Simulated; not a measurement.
# The germanene bilayer (AB) between two gates, part 3 of 3

How do the bands of the germanene bilayer (AB) follow a displacement field between two gates?

Plane-wave DFT, PBE-D3(BJ), built-in PAW.

So far. Step 7 (Gated layer, displacement field 3.62 V/nm): There is no gap.

## Step 8: Gated layer, displacement field -1.81 V/nm

Contents of input.yaml:

```yaml
crystal:
  lattice:
    - [4.0074604463, 0.0, 0.0]
    - [-2.0037302232, 3.4705625512, 0.0]
    - [0.0, 0.0, 38.6845826615]
  atoms:
    - { symbol: Ge, position: [0.6666666667, 0.3333333333, 0.4446215732] }
    - { symbol: Ge, position: [0.3333333333, 0.6666666667, 0.4636558319] }
    - { symbol: Ge, position: [0.0, 0.0, 0.5363441681] }
    - { symbol: Ge, position: [0.6666666667, 0.3333333333, 0.5553784268] }
  periodic: [true, true, false]
  symmetry: { detect: true }
kpoints:
  mp_grid: { grid: [42, 42, 1] }
  band_path:
    path: [[0, 0, 0], [0.5, 0, 0], [0.33333333, 0.33333333, 0], [0, 0, 0]]
    npoints: 16
hamiltonian:
  xc: pbe
  dispersion: d3bj
scf:
  occupations: { method: fermi_dirac, width: 0.02585 }
  convergence: { dr2_threshold: 1.0e-10 }
output:
  forces: true
  eigenvalues: true
  dos: { projected: true, e_range: [-3, 3], de: 0.01 }
  write_potential: true
  write_density: true
  volumetric_format: npy
  elf: true
external_charges:
  - { charge: 0, barrier: 10, axis: 3, height: 24.985, sigma: 0.25 }
  - { charge: 0.013908, axis: 3, height: 26.485, sigma: 0.5 }
  - { charge: 0, barrier: 10, axis: 3, height: 13.7, sigma: 0.25 }
  - { charge: -0.013908, axis: 3, height: 12.2, sigma: 0.5 }
```

Launch:

```sh
$ dft run input.yaml --threads 4 --pin off --max-ram 16384MiB --backend cpu --events-out ev --progress --plain --runs-dir out
```

Numbers of over 12 decimals in the logs are rounded to 6 here.

Output:

```text
[...]
Crystal: 4 atoms, lattice volume = 538.031 Å³
Basis set: ecut = 420 eV, 10569 PW (Γ), exchange–correlation on 54×54×540 points (8 copies of the dense FFT grid, shifted against one another)
Bands: 34, of which v1, the nominal top of the filled ones, is band 28 counted from 1 (27 counted from 0)
Symmetry: 6 space group operations
k-points: 169 of 1764 (time reversal used)
[...]
--- Band table (eV; the first three rows and the last of 169) ---
  k-point 0: bands = [... 24 lower, -4.8164, -4.8164, -4.7702, -4.7702, -3.8560, -3.4007, -2.2690, -0.8820, ... 2 higher]
  k-point 1: bands = [... 24 lower, -4.9702, -4.8471, -4.8453, -4.7681, -3.7119, -3.3094, -2.2680, -0.9247, ... 2 higher]
  k-point 2: bands = [... 24 lower, -5.2846, -5.0306, -4.9160, -4.7828, -3.4179, -3.0870, -2.2651, -1.0263, ... 2 higher]
  k-point 168: bands = [... 24 lower, -8.2408, -8.2153, -5.1474, -4.6038, -4.5734, -3.9216, 0.3101, 0.3744, ... 2 higher]
[key lines of the parts left out:]
SCF converged after 12 iterations
Free energy (F): -17178.956163 eV
Fermi energy:    -4.482938 eV
```

Run time: 2.2 min. Hardware: 4 threads of Arm Neoverse V1, shared host; peak memory 2.3 GiB; 8.6 min of CPU time.

The density of states has structure finer than the step of the table below, so its rows give means over 0.25 eV, whole bins alone (the curve runs from -3 to 1.99 eV). Peaks (eV: height): -2.830: 4.74, -2.010: 3.93, -1.210: 8.06, -1.090: 4.01, -0.770: 4.54, 0.440: 3.78, 1.960: 3.33.

Density of states against energy, zero at the Fermi level; means over each step:

| energy (eV) | density of states (states/eV a cell) |
| --- | --- |
| -2.75 | 3.75 |
| -2.50 | 1.76 |
| -2.25 | 1.94 |
| -2.00 | 2.93 |
| -1.75 | 2.78 |
| -1.50 | 2.17 |
| -1.25 | 2.90 |
| -1.00 | 2.86 |
| -0.75 | 3.38 |
| -0.50 | 2.18 |
| -0.25 | 1.15 |
| 0.00 | 0.343 |
| 0.25 | 1.32 |
| 0.50 | 2.18 |
| 0.75 | 1.24 |
| 1.00 | 1.94 |
| 1.25 | 2.08 |
| 1.50 | 1.75 |
| 1.75 | 1.80 |

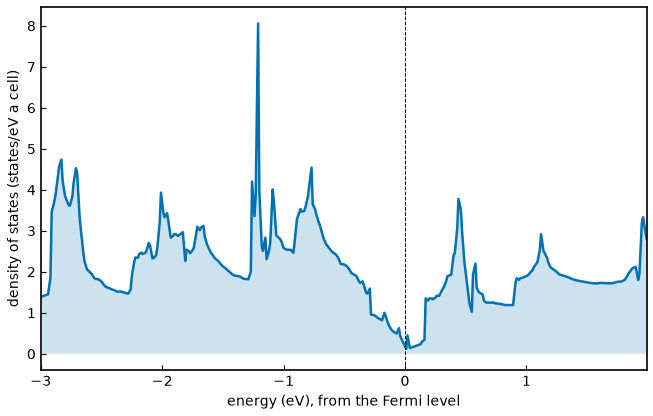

Density of states against energy.

There is no gap.

## Step 9: The series together

This step: plane-wave DFT, PBE-D3(BJ), built-in PAW; response to a displacement field between two gates.

The potential behind each gate is read from every run and counted from the uncharged case.

Numbers from this step:

| Quantity | Value |
| --- | --- |
| electrostatic distance between the gates | 7.477 Å |
| geometric distance between the gates | 14.28 Å |

Electron's potential behind the upper gate less behind the lower, less the value without field. Step of the electron's potential energy between the gates against displacement field D/eps0:

| displacement field D/eps0 (V/nm) | step of the electron's potential energy between the gates (eV) |
| --- | --- |
| -1.81 | -1.35 |
| 0.00 | 0 |
| 0.90 | 0.677 |
| 1.81 | 1.35 |
| 2.71 | 2.03 |
| 3.62 | 2.71 |

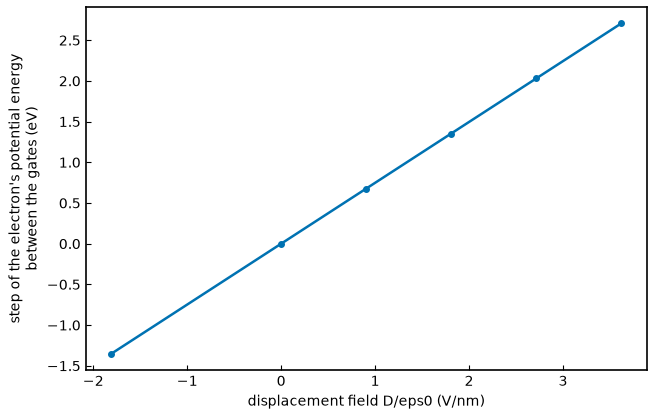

Step of the electron's potential energy between the gates, plotted against displacement field D/eps0.

By hand: 3.62 V/nm over the 14.28 Å between the sheets would give 5.17 V in vacuum; the run has 2.71 V, as over 7.48 Å.

## Step 10: The same run with other settings

This step: plane-wave DFT, PBE-D3(BJ), built-in PAW.

A run with a changed input: it repeats the earlier run at 0.905 V/nm with scf.mixing.preconditioner to local_kerker, scf.occupations.width from 0.02585 removed, scf.occupations.method from fermi_dirac to tetrahedron_uncorrected and scf.n_extra_bands to 16.

input.yaml, the sections that differ from step 8:

```yaml
scf:
  occupations: { method: tetrahedron_uncorrected }
  convergence: { dr2_threshold: 1.0e-10 }
  mixing: { preconditioner: local_kerker }
  n_extra_bands: 16
output:
  forces: true
  eigenvalues: true
  write_potential: true
  write_density: true
  volumetric_format: npy
external_charges:
  - { charge: 0, barrier: 10, axis: 3, height: 24.985, sigma: 0.25 }
  - { charge: -0.006954, axis: 3, height: 26.485, sigma: 0.5 }
  - { charge: 0, barrier: 10, axis: 3, height: 13.7, sigma: 0.25 }
  - { charge: 0.006954, axis: 3, height: 12.2, sigma: 0.5 }
# crystal, kpoints, hamiltonian: as in step 8
```

Output:

```text
[...]
Crystal: 4 atoms, lattice volume = 538.031 Å³
Basis set: ecut = 420 eV, 10569 PW (Γ), exchange–correlation on 54×54×540 points (8 copies of the dense FFT grid, shifted against one another)
Bands: 44, of which v1, the nominal top of the filled ones, is band 28 counted from 1 (27 counted from 0)
Symmetry: 6 space group operations
k-points: 169 of 1764 (time reversal used)
[...]
SCF iter  15: F=-17178.962109 eV  HF=-17178.962109 eV  |F-HF|=2.96e-9  |Δ(HF+E_count)|=   1.07e-9  Δρ=4.67e-8  dr2=3.03e-11  ethr=1.00e-12  ⟨swp⟩=19.5  Hψ=62053  notcnv=0
SCF 1 converged in 15 iterations: F = -17178.962109 eV  dr2 = 3.03e-11
[...]
SCF converged after 15 iterations
Free energy (F): -17178.962109 eV
[...]
Internal energy: -17178.962109 eV  (E = F + TS)
E sigma→0 (E₀):  -17178.962109 eV
Fermi energy:    -4.499597 eV
[...]
--- Forces (eV/Å), atoms and charges each counted from 1 ---
  atom   1  Ge    -0.00000000     0.00000000     0.00910195
  atom   2  Ge     0.00000000     0.00000000    -0.00465850
  atom   3  Ge     0.00000000     0.00000000     0.00893905
  atom   4  Ge     0.00000000    -0.00000000    -0.01169890
  external charge   1     0.00000000     0.00000000     0.01357470
  external charge   2     0.00000000     0.00000000    -0.00031492
  external charge   3     0.00000000     0.00000000    -0.01525701
  external charge   4     0.00000000     0.00000000     0.00031418
  max |Σ_I F_I| component, the external charges' with the atoms': 5.39e-7 eV/Å
--- Band table (eV; the first three rows and the last of 169) ---
  k-point 0: bands = [... 24 lower, -4.8124, -4.8124, -4.7720, -4.7720, -3.8544, -3.3994, -2.2663, -0.8808, ... 12 higher]
  k-point 1: bands = [... 24 lower, -4.9681, -4.8452, -4.8444, -4.7686, -3.7103, -3.3081, -2.2654, -0.9236, ... 12 higher]
  k-point 2: bands = [... 24 lower, -5.2830, -5.0300, -4.9140, -4.7826, -3.4162, -3.0856, -2.2627, -1.0252, ... 12 higher]
  k-point 168: bands = [... 24 lower, -8.2330, -8.2211, -5.1456, -4.5950, -4.5806, -3.9207, 0.3286, 0.3603, ... 12 higher]
```

The job ended after 2.5 min (4 threads; peak memory 2.8 GiB; 9.8 min of CPU time).

Numbers from this step:

- potential beyond the upper barrier and gate, less the barrier, from the Fermi level: 4.838 eV

The electronic bands at the labelled points (eV, zero at the Fermi level):

| point | band 25 | band 26 | band 27 | band 28 | band 29 | band 30 | band 31 | band 32 |
| --- | --- | --- | --- | --- | --- | --- | --- | --- |
| Γ | -0.31 | -0.31 | -0.27 | -0.27 | 0.65 | 1.10 | 2.23 | 3.62 |
| M | -2.09 | -1.87 | -1.64 | -0.89 | 0.18 | 0.91 | 1.95 | 2.65 |
| K | -3.73 | -3.72 | -0.65 | -0.10 | -0.08 | 0.58 | 4.83 | 4.86 |
| Γ | -0.31 | -0.31 | -0.27 | -0.27 | 0.65 | 1.10 | 2.23 | 3.62 |

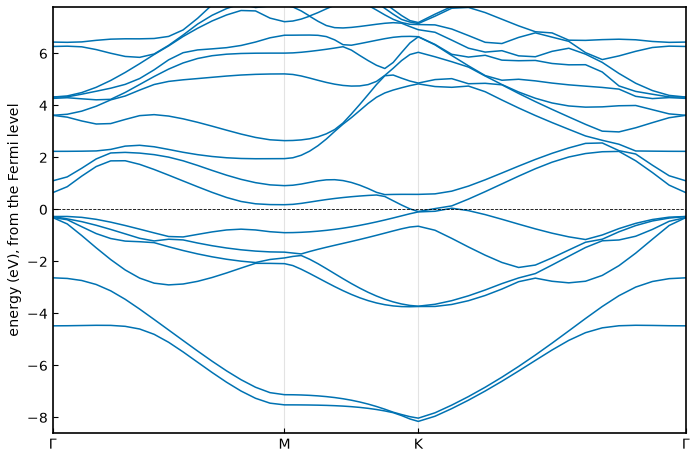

Electronic bands along the path.

| quantity | this run | earlier run | difference |
| --- | --- | --- | --- |
| potential beyond the upper barrier and gate, less the barrier, from the Fermi level (eV) | 4.838 | 4.820 | 0.018 |

It moves by +0.0176 eV.

Of the bands kept, 2 cross the Fermi level on this path.

## Step 11: A changed input: scf.n_extra_bands = 32

Another changed input: it repeats the earlier run at 0.905 V/nm with scf.n_extra_bands to 32.

Edit input.yaml of step 10 so:

```diff
@@ -21,6 +21,5 @@
 scf:
-  occupations: { method: tetrahedron_uncorrected }
+  occupations: { method: fermi_dirac, width: 0.02585 }
   convergence: { dr2_threshold: 1.0e-10 }
-  mixing: { preconditioner: local_kerker }
-  n_extra_bands: 16
+  n_extra_bands: 32
 output:
```

Output:

```text
[...]
Crystal: 4 atoms, lattice volume = 538.031 Å³
Basis set: ecut = 420 eV, 10569 PW (Γ), exchange–correlation on 54×54×540 points (8 copies of the dense FFT grid, shifted against one another)
Bands: 60, of which v1, the nominal top of the filled ones, is band 28 counted from 1 (27 counted from 0)
Symmetry: 6 space group operations
k-points: 169 of 1764 (time reversal used)
[...]
SCF iter  13: F=-17178.962687 eV  HF=-17178.962687 eV  |F-HF|=2.51e-10  |Δ(HF+E_count)|=  4.00e-10  Δρ=1.08e-8  dr2=6.23e-13  ethr=1.00e-12  ⟨swp⟩=9.3  Hψ=42975  notcnv=0
SCF 1 converged in 13 iterations: F = -17178.962687 eV  dr2 = 6.23e-13
[...]
SCF converged after 13 iterations
an eigenvalue changed by more than its tolerance at an iteration that met the thresholds in force, so the SCF went on 1 time: the last check found none over its tolerance
Free energy (F): -17178.962687 eV
[...]
Internal energy: -17178.961843 eV  (E = F + TS)
E sigma→0 (E₀):  -17178.962265 eV
Entropy (-TS):   -0.000843 eV (-0.211 meV/atom)
Fermi energy:    -4.481521 eV
[...]
--- Forces (eV/Å), atoms and charges each counted from 1 ---
  atom   1  Ge    -0.00000000     0.00000000     0.00944204
  atom   2  Ge     0.00000000    -0.00000000    -0.00386035
  atom   3  Ge     0.00000000    -0.00000000     0.00796127
  atom   4  Ge     0.00000000    -0.00000000    -0.01185741
  external charge   1     0.00000000     0.00000000     0.01357248
  external charge   2     0.00000000     0.00000000    -0.00031492
  external charge   3     0.00000000     0.00000000    -0.01525703
  external charge   4     0.00000000     0.00000000     0.00031418
  max |Σ_I F_I| component, the external charges' with the atoms': 2.51e-7 eV/Å
--- Band table (eV; the first three rows and the last of 169) ---
  k-point 0: bands = [... 24 lower, -4.8119, -4.8119, -4.7711, -4.7711, -3.8537, -3.3988, -2.2658, -0.8800, ... 28 higher]
  k-point 1: bands = [... 24 lower, -4.9674, -4.8445, -4.8438, -4.7678, -3.7096, -3.3075, -2.2649, -0.9228, ... 28 higher]
  k-point 2: bands = [... 24 lower, -5.2823, -5.0293, -4.9133, -4.7819, -3.4156, -3.0850, -2.2622, -1.0244, ... 28 higher]
  k-point 168: bands = [... 24 lower, -8.2327, -8.2200, -5.1452, -4.5945, -4.5792, -3.9204, 0.3289, 0.3611, ... 28 higher]
```

Run time: 4.6 min. Hardware: 4 threads; peak memory 3.9 GiB.

Numbers from this step:

- energy at zero smearing: -17178.9623 eV
- potential beyond the upper barrier and gate, less the barrier, from the Fermi level: 4.820 eV

The electronic bands at the labelled points (eV, zero at the Fermi level):

| point | band 25 | band 26 | band 27 | band 28 | band 29 | band 30 | band 31 | band 32 |
| --- | --- | --- | --- | --- | --- | --- | --- | --- |
| Γ | -0.33 | -0.33 | -0.29 | -0.29 | 0.63 | 1.08 | 2.22 | 3.60 |
| M | -2.10 | -1.88 | -1.66 | -0.91 | 0.16 | 0.90 | 1.94 | 2.63 |
| K | -3.75 | -3.74 | -0.66 | -0.11 | -0.10 | 0.56 | 4.81 | 4.84 |
| Γ | -0.33 | -0.33 | -0.29 | -0.29 | 0.63 | 1.08 | 2.22 | 3.60 |

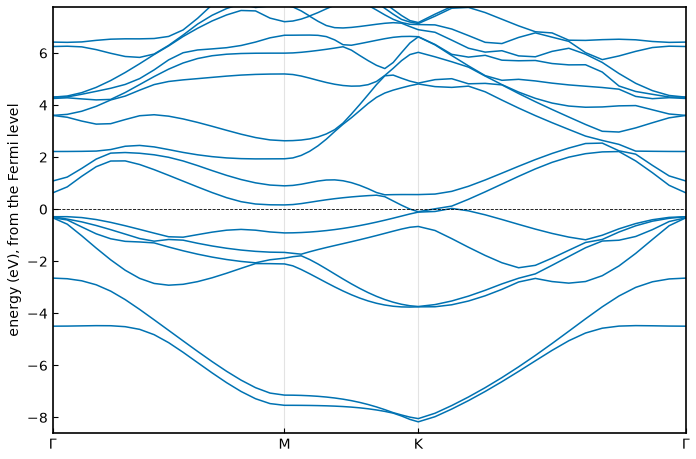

Electronic bands along the path.

| quantity | this run | earlier run | difference |
| --- | --- | --- | --- |
| potential beyond the upper barrier and gate, less the barrier, from the Fermi level (eV) | 4.820 | 4.820 | 0 |

Nothing in the table moves by 0.01 in its unit. The run took 13 SCF cycles against 12.

Of the bands kept, 2 cross the Fermi level on this path.

## Step 12: Results

| Item | Value |
| --- | --- |
| gap with uncharged gates | none |
| electrostatic distance between the gates | 7.48 Å |
| geometric distance between the gates | 14.3 Å |
| gap at 3.62 V/nm | none |

The stack has no gap, with or without a field of 3.6 V/nm. The layers screen the field: the voltage is that of a vacuum gap 6.8 Å narrower than the real distance. The gates are charged sheets behind model barriers, not atoms. Gaps are the smaller of those on the path and on the mesh; band edges between these points would make them smaller still. Spin-orbit coupling is left out.

[Logs are printed without paths, hosts, clocks, repeated set-up lines and the standing remarks that a program may print on its own settings, such as how far it seeks lower states.]

[Hosts, paths, dates, database ids (printed as entryN), source tags and the programs' standing remarks are cut or masked in the printed files.]

[Maps of the electrostatic potential energy from the program leave out the sawtooth potential of an applied field or a dipole correction, so their vacuum need not be flat; planar profiles and work functions include it.]
